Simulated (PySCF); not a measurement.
NMR shielding calculation, with input and output: C$_{6}$H$_{6}$FN

The run: NMR shielding calculation of C$_{6}$H$_{6}$FN (3-fluoroaniline), SMILES Nc1cccc(F)c1. Method and program: GIAO BLYP/6-31++G** NMR shielding, non-relativistic, gas phase (PySCF 2.14.0).

The geometry comes from this level: GFN2-xTB. Figures and captions count atoms from 1; the log counts them from 0 in places.

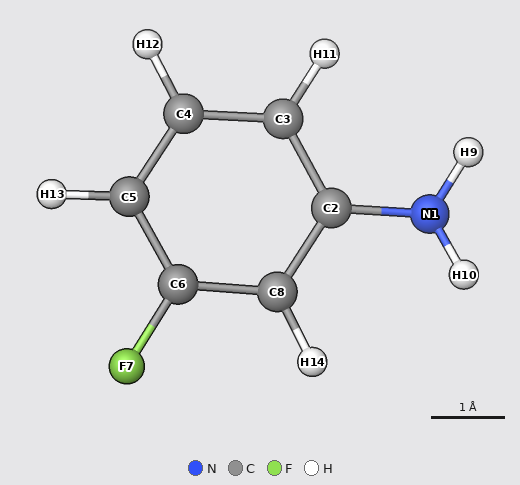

Fig. 1: The structure (ball-and-stick view, seen on its broad side; atoms are numbered from 1 in the order of the input). Bond lengths as drawn: C–C 1.38 to 1.40 Å, C–F 1.35 Å, C–H 1.08 Å, C–N 1.38 Å and H–N 1.01 Å.

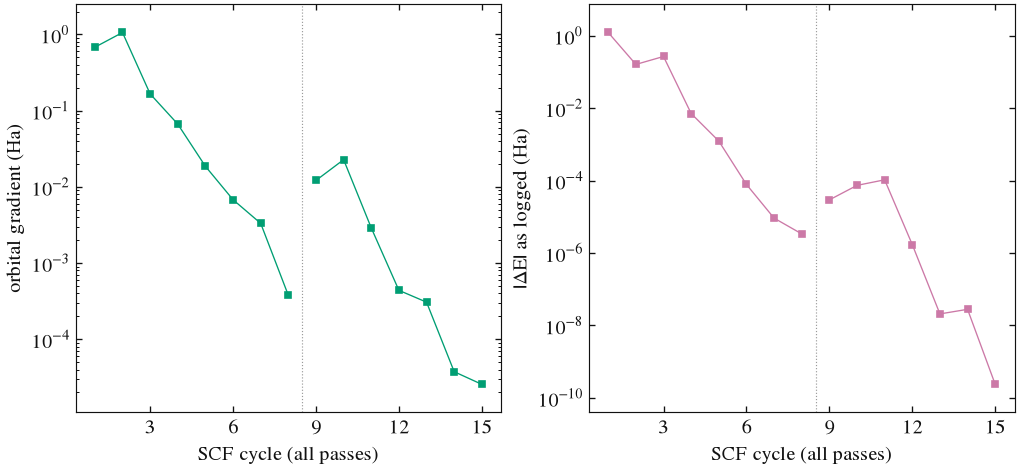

Fig. 2: Convergence of the self-consistent field: orbital gradient and size of the energy change against the SCF cycle. The dotted line marks the change from a coarse to the final integration grid. The first 8 cycles use a coarse grid, the final grid takes over at cycle 9, and the field converges after 15 cycles in all.

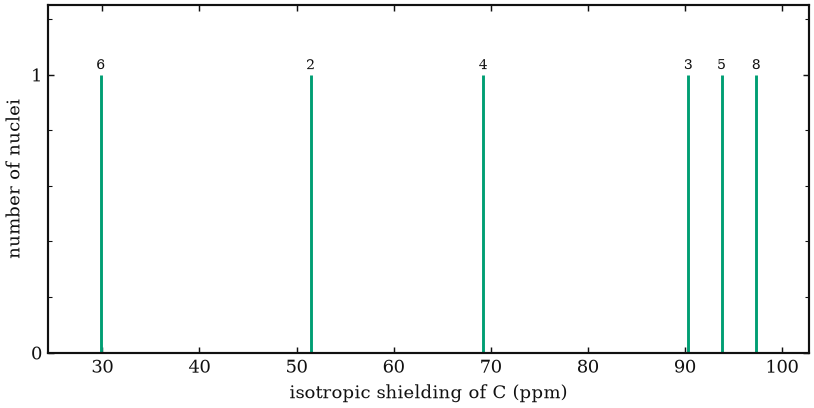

Fig. 3: Isotropic shieldings of the carbon nuclei in this fixed geometry, labelled by atom number; shielding grows to the right, so chemical shift grows to the left. The least shielded is C6 (29.8 ppm), the most shielded C8 (97.4 ppm).

These pictures come from the run below.

### Input file
```
{"job": {"kind": "nmr", "xc": "BLYP", "basis": "6-31++G**", "pop": false}, "charge": 0, "multiplicity": 1}
N      2.292530    -0.189233    -0.075563
C      0.924152    -0.065047    -0.019564
C      0.311289     1.176153    -0.210375
C     -1.064345     1.286667    -0.224076
C     -1.869579     0.173402    -0.046384
C     -1.250549    -1.047678     0.145227
F     -2.014486    -2.148738     0.329617
C      0.120820    -1.191179     0.163245
H      2.833128     0.649082     0.057760
H      2.692217    -1.025161     0.317248
H      0.928865     2.051313    -0.350142
H     -1.520495     2.253732    -0.371614
H     -2.944785     0.240877    -0.053422
H      0.560559    -2.164662     0.315879
```

The first line tells a small driver script what to run in PySCF; the rest is the geometry in Å.

Command:
```bash
OMP_NUM_THREADS=1 python <driver script> task.json out
```

### What the program printed
```
coarse grid: 12384 points
cycle   1  E = -386.6846267743  dE =  1.230e+00  |g| = 6.802e-01  |ddm| = 1.097e+01
cycle   2  E = -386.5231235159  dE =  1.615e-01  |g| = 1.062e+00  |ddm| = 1.317e+01
cycle   3  E = -386.7908645496  dE = -2.677e-01  |g| = 1.661e-01  |ddm| = 8.653e+00
cycle   4  E = -386.7979912962  dE = -7.127e-03  |g| = 6.658e-02  |ddm| = 1.570e+00
cycle   5  E = -386.7992273158  dE = -1.236e-03  |g| = 1.860e-02  |ddm| = 4.981e-01
cycle   6  E = -386.7993057687  dE = -7.845e-05  |g| = 6.778e-03  |ddm| = 1.015e-01
cycle   7  E = -386.7993149759  dE = -9.207e-06  |g| = 3.317e-03  |ddm| = 4.837e-02
cycle   8  E = -386.7993183543  dE = -3.378e-06  |g| = 3.767e-04  |ddm| = 2.218e-02
final grid: 122080 points
cycle   9  E = -386.7313255306  dE = -2.937e-05  |g| = 1.214e-02  |ddm| = 6.326e-01
cycle  10  E = -386.7312517336  dE =  7.380e-05  |g| = 2.274e-02  |ddm| = 1.492e-01
cycle  11  E = -386.7313569463  dE = -1.052e-04  |g| = 2.890e-03  |ddm| = 1.006e-01
cycle  12  E = -386.7313586562  dE = -1.710e-06  |g| = 4.381e-04  |ddm| = 2.691e-02
cycle  13  E = -386.7313586771  dE = -2.084e-08  |g| = 3.064e-04  |ddm| = 3.933e-03
cycle  14  E = -386.7313587050  dE = -2.789e-08  |g| = 3.743e-05  |ddm| = 1.612e-03
cycle  15  E = -386.7313587052  dE = -2.365e-10  |g| = 2.555e-05  |ddm| = 3.087e-04
converged SCF energy = -386.7313587052

GIAO shielding tensors (ppm)
atom      isotropic    diamagn.    paramagn.     s11        s22        s33       span
  0 N      198.849     321.895    -123.046    168.472    171.750    256.325     87.853
  1 C       51.454     242.989    -191.535    -22.434     26.199    150.598    173.032
  2 C       90.362     266.776    -176.414     17.417     86.474    167.195    149.779
  3 C       69.229     253.676    -184.446    -23.875     57.459    174.103    197.978
  4 C       93.777     268.700    -174.923     26.724     83.157    171.450    144.725
  5 C       29.837     225.958    -196.121    -38.420     41.709     86.221    124.641
  6 F      292.260     476.555    -184.295    219.647    306.737    350.395    130.749
  7 C       97.356     289.728    -192.373     42.568     89.696    159.803    117.234
  8 H       28.307      30.210      -1.902     22.043     27.649     35.229     13.186
  9 H       28.347      29.496      -1.149     22.011     27.876     35.154     13.143
 10 H       25.673      33.785      -8.111     22.731     25.005     29.285      6.554
 11 H       24.787      29.071      -4.284     22.125     24.747     27.488      5.363
 12 H       25.572      30.295      -4.723     22.944     25.839     27.933      4.989
 13 H       25.692      36.939     -11.246     22.806     24.789     29.482      6.676
```

### Summary

| quantity | value |
| --- | --- |
| outcome | converged |
| total energy | −386.731359 hartree |
| HOMO | −4.90 eV |
| LUMO | −0.87 eV |
| dipole moment | 2.93 D |
| isotropic shielding, N | 198.8 ppm |
| isotropic shielding, C | 29.8 to 97.4 ppm |
| isotropic shielding, F | 292.3 ppm |
| isotropic shielding, H | 24.8 to 28.3 ppm |
| hardware | 1 CPU thread, shared host |
| wall time | 29 s |
| peak memory | 0.69 GiB |

### Notes

Settings chosen away from the usual ones: BLYP/6-31++G**.

Hardware: one thread of Intel Xeon Platinum 8559C. The machine was shared with other jobs.
